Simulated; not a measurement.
Si₂NH₉O₂: several calculations on one system

## 1. Relaxation

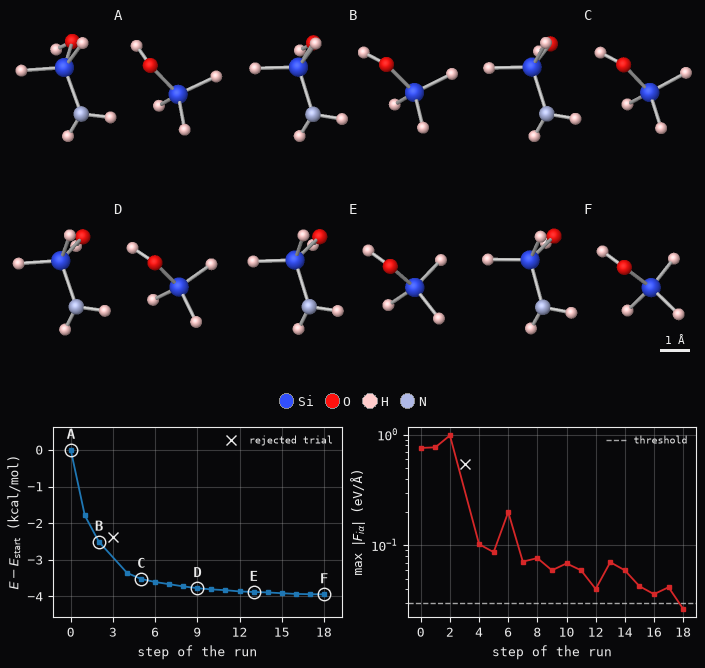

Frames of a relaxation of Si₂NH₉O₂, marked on the history of the run. The picture is a ball-and-stick view, seen from a free direction.

The run was meant to prepare an end point of a later path (reaction) calculation, from a guessed geometry; whether the relaxed structure still is that end point isn't judged here.

The calculation used UKS PBE/def2-SVP. (collinear spin; force threshold 0.03 eV/Å; at most 50 steps)

> What happens along the run?

Over 17 accepted moves (18 points after the start) the energy falls by 3.94 kcal/mol. Largest force component: 0.76 eV/Å at the start, 0.027 eV/Å at the end. The line search rejected the trial step at point 3 of the run, counted from 0. The largest move after the best rigid fit is that of an H atom, 0.95 Å. Largest moves by element: H 0.95 Å, O 0.47 Å, N 0.32 Å, Si 0.19 Å. Near-neighbour distances that change, for instance: O–Si 1.745 → 1.720 Å, H–O 0.975 → 0.993 Å, O–Si 1.686 → 1.675 Å, H–Si 1.509 → 1.503 Å. Bond angles that change, for instance: O–Si–N 120.5° → 116.0°, O–Si–H 106.2° → 108.5°. The run took 73 s on 4 threads of Arm Neoverse N1 (shared host), peak memory 0.2 GiB. From step 0 to 2: an H atom moves most (0.36 Å), energy −2.51 kcal/mol. From step 2 to 5: H atoms move most (0.17 Å), energy −1.01 kcal/mol. From step 5 to 9: an H atom moves most (0.27 Å), energy −0.25 kcal/mol. From step 9 to 13: an H atom moves most (0.30 Å), energy −0.10 kcal/mol. From step 13 to 18: an H atom moves most (0.25 Å), energy −0.06 kcal/mol.

Limits of the set-up: the start holds two separate molecules, 2.3 Å apart at their closest, whose relative position is a soft coordinate and is computed without a dispersion correction.

## 2. Relaxation

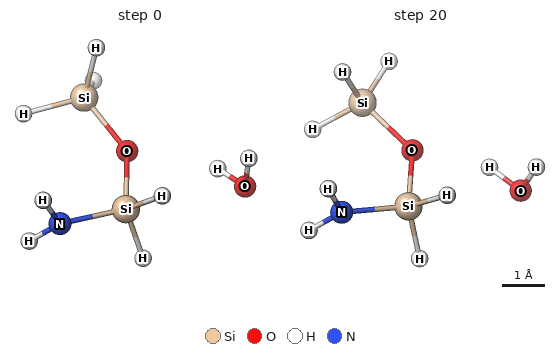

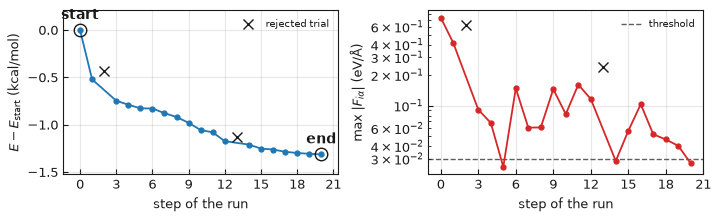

First and last geometry of a relaxation of Si₂NH₉O₂, with the history of the run. Style: ball-and-stick. Shown at a tilt.

The run was meant to prepare an end point of a later path (reaction) calculation, from a guessed geometry; whether the relaxed structure still is that end point isn't judged here.

The calculation used an electronic-structure code, UKS PBE/def2-SVP.

Input
```yaml
crystal:
  periodic: [false, false, false]
  atoms:
    - { symbol: Si, position_ang: [-1.055375, -0.138016, -0.446837] }
    - { symbol: O, position_ang: [-0.808238, -2.497005, 1.501473] }
    - { symbol: H, position_ang: [-1.304751, -1.388059, -1.219719] }
    - { symbol: H, position_ang: [-1.967044, 0.117728, 0.711125] }
    - { symbol: "N", position_ang: [-1.275412, 1.192949, -1.531425] }
    - { symbol: H, position_ang: [0.073774, -2.244312, 1.17257] }
    - { symbol: O, position_ang: [0.566432, -0.266546, 0.18121] }
    - { symbol: Si, position_ang: [1.918796, 0.716792, 0.248532] }
    - { symbol: H, position_ang: [-0.930515, -1.859708, 2.229717] }
    - { symbol: H, position_ang: [-1.363254, 2.152092, -1.189566] }
    - { symbol: H, position_ang: [-0.899087, 1.174583, -2.481619] }
    - { symbol: H, position_ang: [1.97019, 1.666857, -0.919908] }
    - { symbol: H, position_ang: [1.931989, 1.529034, 1.51869] }
    - { symbol: H, position_ang: [3.142697, -0.15639, 0.225656] }
magnetization:
  spin_polarized: true
basis:
  gaussian: { orbitals: def2-SVP }
hamiltonian:
  xc: pbe
relax:
  f_tol: 0.03
  max_steps: 50
output:
  orbitals: {}
```

Launched with:
```bash
dft run input.yaml --threads 4 --pin off --max-ram 5120MiB --backend cpu --events-out ev --progress --plain --runs-dir out
```

### What do the curves and the structures tell?

It converged. The atom that moves furthest after the best rigid fit is H13 (1.05 Å). Largest moves by element: H 1.05 Å, N 0.28 Å, O 0.26 Å, Si 0.13 Å. Some distances before and after: Si1–O7 1.744 → 1.715 Å, O7–Si8 1.673 → 1.685 Å, O2–H6 0.975 → 0.982 Å. Bond angles that change, for instance: Si1–O7–Si8 136.3° → 128.6°, N5–Si1–O7 113.6° → 111.0°. Among other motions, groups turn about O7–Si8 by about 35°. The energy falls by 1.31 kcal/mol in 18 accepted moves (20 points after the start). Largest force component: 0.74 eV/Å at the start, 0.027 eV/Å at the end. The line search rejected the trial steps at points 2, 13 of the run, counted from 0. The forces were under the threshold at step 5 (counted from 0), but the run went on from there.

Limits of the set-up: the start holds two separate molecules, 2.3 Å apart at their closest, whose relative position is a soft coordinate and is computed without a dispersion correction.

## 3. Path

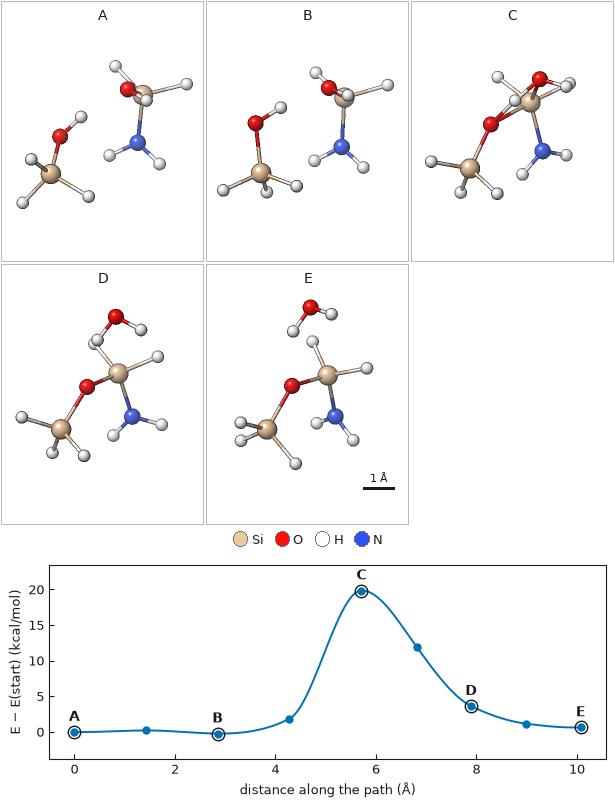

A search for the minimum-energy path of Si₂NH₉O₂ by the nudged elastic band. Images are numbered from 0 (start) to 8 (end). Frames A to E are images 0, 2, 4, 6, 8. The picture is a ball-and-stick view, seen from a free direction.

These are results of UKS PBE/def2-SVP, not measurements. Settings: 7 movable images; climbing image; force threshold 0.05 eV/Å; iteration limit 60; starting path through a guess of the saddle point.

### Describe the mechanism and the energy profile.

Breaking: H–O (0.99 → 1.95 Å), O–Si (1.72 → 2.98 Å). Forming: H–O (1.80 → 0.98 Å), O–Si (3.36 → 1.72 Å). Forward barrier 19.9 kcal/mol, backward barrier 19.2 kcal/mol, with image 4 at the top; the reaction energy is +0.6 kcal/mol. Image 2 lies below both ends, at −0.2 kcal/mol, which points to an intermediate minimum that so few images don't resolve. The band converged in 23 iterations, with a climbing image at the top.

Cost: 9.9 min on 4 threads of Arm Neoverse N1, with other jobs on the host, peak memory 0.23 GiB.
